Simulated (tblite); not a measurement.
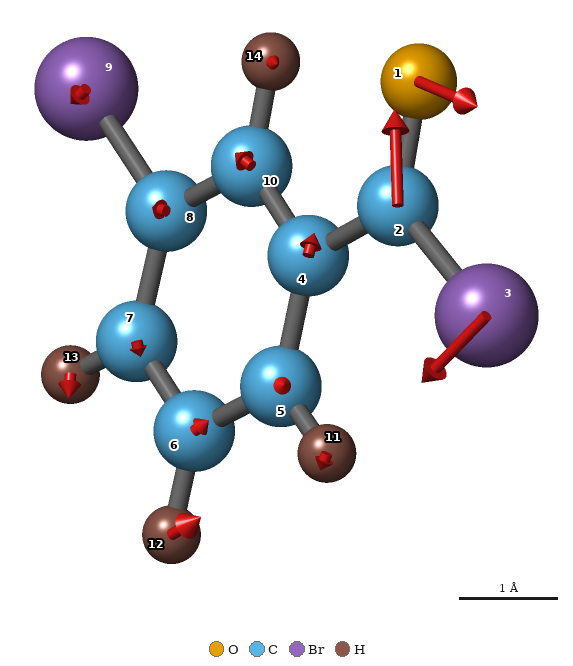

This is a relaxation of C7H4Br2O. The starting structure is drawn; red arrows show the displacements, magnified 10 times. The two geometries are superimposed by the best rigid fit.

A ball-and-stick model, seen from a free direction.

Level of theory: GFN2-xTB geometry optimisation, gas phase (tblite). 

Describe the change and its energy.

Answer. Br3 moves most after the best rigid fit: 0.12 Å. By element the largest moves are Br 0.12 Å, O 0.11 Å, C 0.10 Å, H 0.05 Å. Some distances before and after: O1–C2 1.286 → 1.185 Å, C2–Br3 1.916 → 1.972 Å, C4–C5 1.374 → 1.393 Å, C8–Br9 1.911 → 1.901 Å. Among the angles between lasting bonds that change: O1–C2–C4 117.6° → 127.8°, Br3–C2–C4 123.1° → 114.9°, C4–C10–H14 122.3° → 119.5°. Over 23 geometry steps the energy falls by 10.0 kcal/mol.

Run time: the GFN2-xTB geometry optimisation behind this (14 atoms in its input) took 0.21 s on one thread of Arm Neoverse V1, with a peak memory of 0.18 GiB. The host was shared with other jobs, which can slow a run.
